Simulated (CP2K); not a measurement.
# CH4BGaO2 (SMILES [OH][Ga]1[BH]O[CH2]1), run twice

Aim: a single-point energy of CH4BGaO2 at GFN0-xTB.

The calculation is run with CP2K 2026.2.

## 1. Starting point

The species is CH4BGaO2 (9 atoms), typed as a singlet with charge 0. SMILES: `[OH][Ga]1[BH]O[CH2]1`. The shape is that of a PBE0-D4/def2-TZVP optimisation.

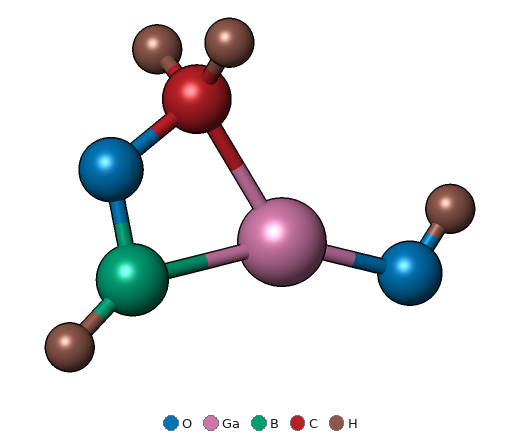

Viewed from a chosen angle; oxygen blue, gallium pink, boron teal, carbon red, hydrogen brown.

## 2. Try one

Input file gas.inp:

```
&GLOBAL
  PROJECT_NAME gas
  RUN_TYPE ENERGY
  PRINT_LEVEL MEDIUM
&END

&FORCE_EVAL
  METHOD QS
  &DFT
    CHARGE 1
    # Quickstep
    &QS
      METHOD XTB
      EPS_DEFAULT 1.0E-10
      &XTB
        GFN_TYPE 0
        CHECK_ATOMIC_CHARGES F
      &END
    &END
    # cluster boundary conditions
    &POISSON
      PERIODIC NONE
      POISSON_SOLVER ANALYTIC
    &END
    &SCF
      SCF_GUESS ATOMIC
      EPS_SCF 1.0E-07
      MAX_SCF 150
      ADDED_MOS 2
      &DIAGONALIZATION
        ALGORITHM STANDARD
      &END
      &MIXING
        METHOD DIRECT_P_MIXING
        ALPHA 0.4
      &END
    &END
    &PRINT
      &MOMENTS
        PERIODIC F
        REFERENCE COM
        MAX_MOMENT 1
      &END
      &MO ON
        ENERGIES T
        OCCUPATION_NUMBERS T
        NDIGITS 6
        &EACH
          QS_SCF 0
        &END
        ADD_LAST NUMERIC
      &END
      &HIRSHFELD OFF
      &END
    &END
  &END
  # structure
  &SUBSYS
    # vacuum box
    &CELL
      ABC 19.9 20.5 18.9
      PERIODIC NONE
    &END
    &COORD
      SCALED T
      O    0.47800251   0.59702195   0.48211111
      Ga   0.49543467   0.51175854   0.47985714
      B    0.55038442   0.42743171   0.45274603
      O    0.50434422   0.39143659   0.48714815
      C    0.44999246   0.42966098   0.51889418
      H    0.43789196   0.60856341   0.50740741
      H    0.59753518   0.40284634   0.42424868
      H    0.44969598   0.42017805   0.57575132
      H    0.40246482   0.41280244   0.49654497
    &END
  &END
&END
```

The run is started by

```sh
$ OMP_NUM_THREADS=1 cp2k.psmp -i gas.inp -o gas.out
```

Output:

```text
CP2K| version string:                                       CP2K version 2026.2
 CP2K| Input file name                                                   gas.inp

 GLOBAL| Basis set file name                                           BASIS_SET
 GLOBAL| Potential file name                                           POTENTIAL
 GLOBAL| Coordinate file name                                      __STD_INPUT__
 GLOBAL| Method name                                                        CP2K
 GLOBAL| Project name                                                        gas
 GLOBAL| Run type                                                         ENERGY
 GLOBAL| FFT library                                                       FFTW3
 GLOBAL| Diagonalization library                                       ScaLAPACK
 GLOBAL| Global print level                                               MEDIUM
 GLOBAL| Total number of message passing processes                             1
 GLOBAL| Number of threads for this process                                    1
 GLOBAL| CPU model name                                                  UNKNOWN

 CELL| Volume [angstrom^3]:                                          7710.255000
 CELL| Vector a [angstrom]:      19.900     0.000     0.000   |a| =    19.900000
 CELL| Vector b [angstrom]:       0.000    20.500     0.000   |b| =    20.500000
 CELL| Vector c [angstrom]:       0.000     0.000    18.900   |c| =    18.900000
 CELL| Angle (b,c), alpha [degree]:                                    90.000000
 CELL| Angle (a,c), beta  [degree]:                                    90.000000
 CELL| Angle (a,b), gamma [degree]:                                    90.000000
 CELL| Numerically orthorhombic:                                             YES
 CELL| Periodicity                                                          NONE

 GENERATE|  Preliminary Number of Bonds generated:                             0
 GENERATE|  Achieved consistency in connectivity generation.

 *******************************************************************************
 *   ___                                                                       *
 *  /   \                                                                      *
 * [ABORT]                                                                     *
 *  \___/            Use the LSD option for an odd number of electrons         *
 *    |                                                                        *
 *  O/|                                                                        *
 * /| |                                                                        *
 * / \                                                   qs_environment.F:2033 *
 *******************************************************************************

 ===== Routine Calling Stack =====

            2 qs_init_subsys
            1 CP2K

Program received signal SIGABRT: Process abort signal.

Backtrace for this error:
#0  0x4b3389bef957 in ???
#1  0x4b33aa4a4cac in __pthread_kill_implementation
#2  0x4b33aa44bfb7 in raise
#3  0x4b33aa435d37 in abort
#4  0x4b338a2c2d83 in ???
#5  0x4b338a2c4297 in ???
#6  0x4b338a2c4497 in ???
#7  0x4b3389e92323 in ???
#8  0x4b3389e95af3 in ???
#9  0x4b3389c9546f in ???
#10  0x4b338a576783 in ???
#11  0x4b338a579d0b in ???
#12  0x4b3389c90db3 in ???
#13  0x4b3389c8ef13 in ???
#14  0x4b33aa436573 in __libc_start_call_main
#15  0x4b33aa436657 in __libc_start_main_impl
#16  0x4b3389c8f06f in ???
#17  0xffffffffffffffff in ???
```

Run time: 0.16 s. Hardware: 1 thread of Arm Neoverse V2, shared host.

## 3. Reading the log

The job broke off with an error.

The telling line is `\___/            Use the LSD option for an odd number of electrons`. The fault: the electron count doesn't fit the spin or reference typed: an even count needs an odd multiplicity, an odd count an even one. To mend it: charge 0 in place of 1.

## 4. The mended input

Input file calc.inp:

```
&GLOBAL
    PROJECT calc
    RUN_TYPE ENERGY
    PRINT_LEVEL MEDIUM
&END GLOBAL
&FORCE_EVAL
    METHOD Quickstep
    &DFT
        CHARGE 0
        MULTIPLICITY 1
        &QS
            METHOD XTB
            EPS_DEFAULT 1.0E-10
            &XTB
                GFN_TYPE 0
                CHECK_ATOMIC_CHARGES F
            &END XTB
        &END QS
        &POISSON
            PERIODIC NONE
            POISSON_SOLVER ANALYTIC
        &END POISSON
        &SCF
            SCF_GUESS ATOMIC
            EPS_SCF 1.0E-07
            MAX_SCF 150
            ADDED_MOS 2
            &DIAGONALIZATION
                ALGORITHM STANDARD
            &END DIAGONALIZATION
            &MIXING
                METHOD DIRECT_P_MIXING
                ALPHA 0.4
            &END MIXING
        &END SCF
        &PRINT
            &MOMENTS
                PERIODIC F
                REFERENCE COM
                MAX_MOMENT 1
            &END MOMENTS
            &MO ON
                ENERGIES T
                OCCUPATION_NUMBERS T
                NDIGITS 6
                &EACH
                    QS_SCF 0
                &END EACH
                ADD_LAST NUMERIC
            &END MO
            &HIRSHFELD OFF
            &END HIRSHFELD
        &END PRINT
    &END DFT
    &SUBSYS
        &CELL
            ABC [angstrom] 19.9 20.5 18.9
            PERIODIC NONE
        &END CELL
        &COORD
            SCALED T
            O    0.47800251   0.59702195   0.48211111
            Ga   0.49543467   0.51175854   0.47985714
            B    0.55038442   0.42743171   0.45274603
            O    0.50434422   0.39143659   0.48714815
            C    0.44999246   0.42966098   0.51889418
            H    0.43789196   0.60856341   0.50740741
            H    0.59753518   0.40284634   0.42424868
            H    0.44969598   0.42017805   0.57575132
            H    0.40246482   0.41280244   0.49654497
        &END COORD
    &END SUBSYS
&END FORCE_EVAL
```

The run is started by

```sh
$ OMP_NUM_THREADS=1 cp2k.psmp calc.inp > calc.out
```

Output:

```text
CP2K| version string:                                       CP2K version 2026.2
 CP2K| Input file name                                                  calc.inp

[... 51 lines left out ...]
 xTB| tblite SCC mixer max weight:                                     1.000E+05
[... 152 lines left out ...]
  Repulsive potential energy:                                   0.07849250518691
[... 2 lines left out ...]
  Dispersion energy:                                           -0.00198240194853
[... 14 lines left out ...]
 TB_DIPOLE| Ref. Point [Bohr]      18.57757375      19.02289427      17.25340377
[... 2 lines left out ...]
 TB_DIPOLE| Derivative [a.u.]       0.00000000       0.00000000       0.00000000
[... 46 lines left out ...]
 -------------------------------------------------------------------------------
```

Run time: 0.18 s. Hardware: 1 thread of Arm Neoverse V2, shared host.

## 5. Outcome

Level: GFN0-xTB.

| quantity | value |
| --- | --- |
| total energy | -13.27957 Eh |
| dipole moment (from atomic charges alone) | 3.93 D |
| HOMO energy | -9.81 eV |
| LUMO energy | -6.59 eV |
| HOMO–LUMO gap | 3.22 eV |
| dispersion energy | -5.20 kJ/mol |

Mulliken charges run from -0.74 on O1 to +0.85 on Ga2.
